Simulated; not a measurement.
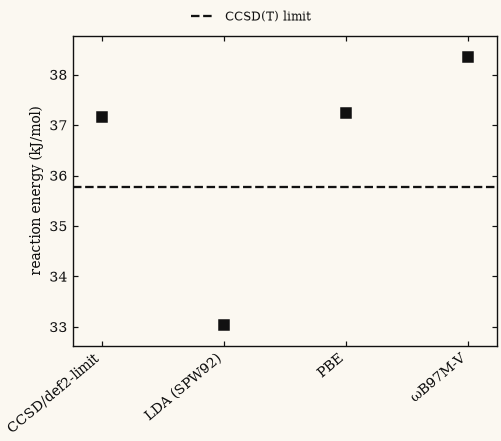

Electronic reaction energy of SiHSF (F[Si]S) [singlet] + H₂O (O) → SiH₂SO (O[Si]S) [singlet] + HF (F) (SMILES in brackets) at several levels (functionals in def2-TZVPP unless a basis is named), isolated molecules at PBE0-D4 triple-zeta geometries, minima by their frequencies, no zero-point or thermal terms. The line is frozen-core CCSD(T) at the basis limit (scheme: direct). No dispersion term is added to PBE.

Q: What range do the values span, the line included?

A: From 33.0 kJ/mol (LDA (SPW92)) to 38.3 kJ/mol (ωB97M-V).

Q: Which level comes closest to the line (CCSD(T) limit), and which misses most?

A: Closest CCSD/def2-limit (37.2 kJ/mol), against 35.8 kJ/mol; farthest LDA (SPW92) (33.0 kJ/mol).
